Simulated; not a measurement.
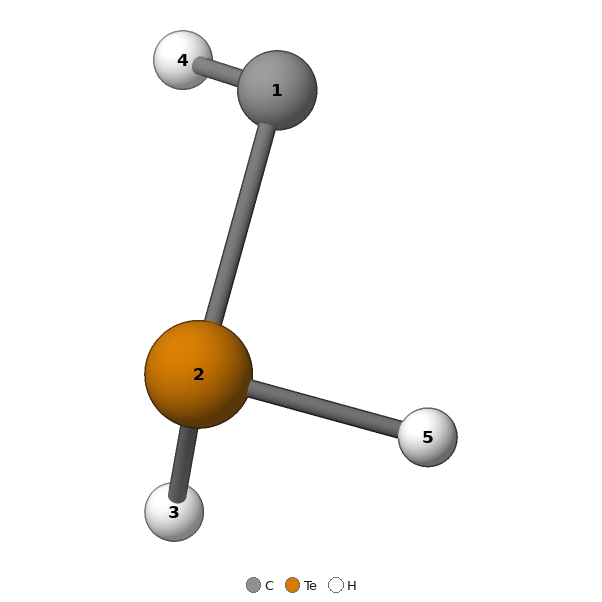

Numbered structure. State: charge +1, singlet. The computed structure is the end point of a PBE-D4/def2-SVP optimisation. No frequency run is at hand to confirm it as a minimum.

Q: How are the neighbours of atom 2 arranged?

A: Te2 has 3 neighbours (C1 at 2.14, H3 at 1.70, H5 at 1.69 Å); the arrangement is trigonal pyramidal.

Q: How are the neighbours of atom 1 arranged?

A: C1 has 2 neighbours (Te2 at 2.14, H4 at 1.13 Å); the arrangement is bent.

Cost: the run behind this (5 atoms in its input) took 7 s on 2 threads of Arm Neoverse V2. The host was shared, so the time is rough. The program was a development build.
